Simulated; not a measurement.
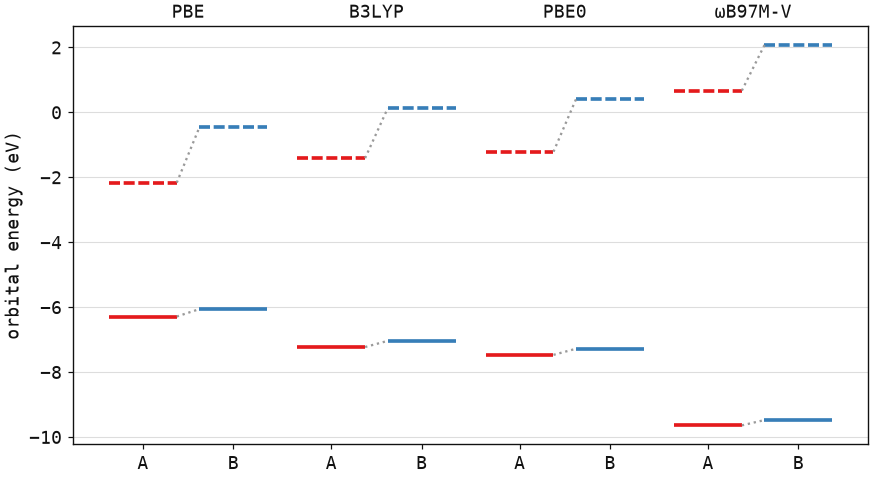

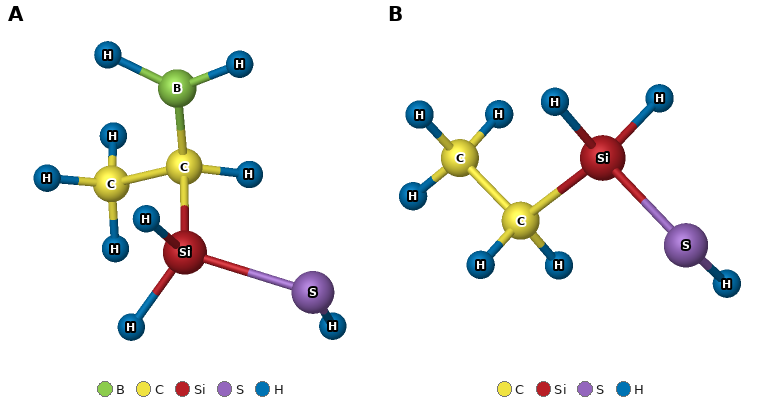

One change: A, C₂H₉BSSi (SMILES B[C@H](C)[SiH2]S), becomes B, C₂H₈SSi (SMILES CC[SiH2]S). BH₂ on C is replaced by H. HOMO (solid) and LUMO (dashed) computed in def2-TZVPP at PBE0-D4/def2-TZVP geometries, both minima by their frequencies, gas phase. Empty levels above zero depend strongly on the basis.

Q: What does the change do to HOMO and LUMO?

A: PBE: the HOMO rises by 0.23 eV, the LUMO rises by 1.70 eV, and the separation goes from 4.12 to 5.60 eV. B3LYP: the HOMO rises by 0.19 eV, the LUMO rises by 1.54 eV, and the separation goes from 5.82 to 7.17 eV. PBE0: the HOMO rises by 0.19 eV, the LUMO rises by 1.63 eV, and the separation goes from 6.26 to 7.69 eV. ωB97M-V: the HOMO rises by 0.16 eV, the LUMO rises by 1.40 eV, and the separation goes from 10.31 to 11.55 eV.

Q: Do the functionals agree on the effect?

A: They agree on the direction for both levels; the HOMO shift lies between 0.16 and 0.23 eV and the LUMO shift between 1.40 and 1.70 eV, while the separations themselves differ by up to 6.2 eV between functionals.

Note: one conformer of each flexible molecule.
